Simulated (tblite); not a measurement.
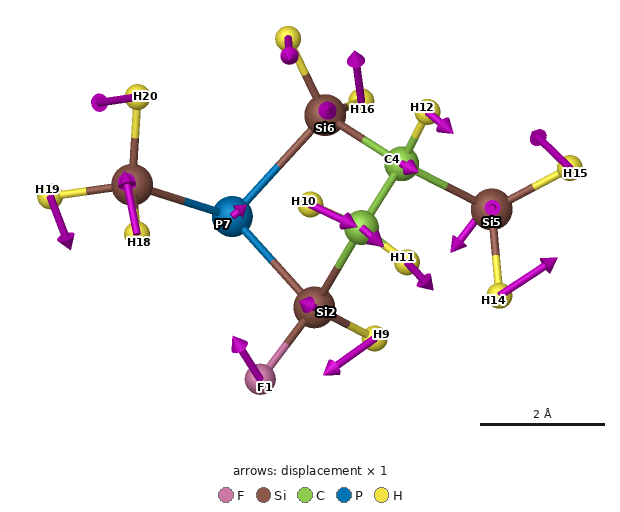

A relaxation of C2H12FPSi4. The starting structure is drawn; purple arrows show the displacements, at their true length. The two geometries are superimposed by the best rigid fit.

The picture is a ball-and-stick view, seen at a tilt.

Theory: GFN2-xTB geometry optimisation, gas phase in tblite. 

> Atoms of which element are displaced furthest, and by how much?

Hydrogen: up to 1.79 Å, against 0.99 Å for fluorine.

> Describe the change and its energy.

After 210 geometry steps the energy has fallen by 73.0 kJ/mol. The atom that moves furthest after the best rigid fit is an H atom (1.79 Å). Largest moves by element: H 1.79 Å, F 0.99 Å, Si 0.64 Å, C 0.50 Å, P 0.31 Å. Among the contacts that change: Si–Si 3.323 → 3.683 Å, C–Si 1.844 → 1.907 Å, C–C 1.489 → 1.532 Å, F–Si 1.664 → 1.624 Å. Bond angles that change, for instance: F–Si–H 115.4° → 102.8°, C–Si–P 94.2° → 105.5°, F–Si–C 113.1° → 106.8°. Among other motions, torsion angles change about C–Si by about 55°, P–Si by about 55°, P–Si by about 40°. The run took 4.7 s on 1 thread of Arm Neoverse N1 (shared host).
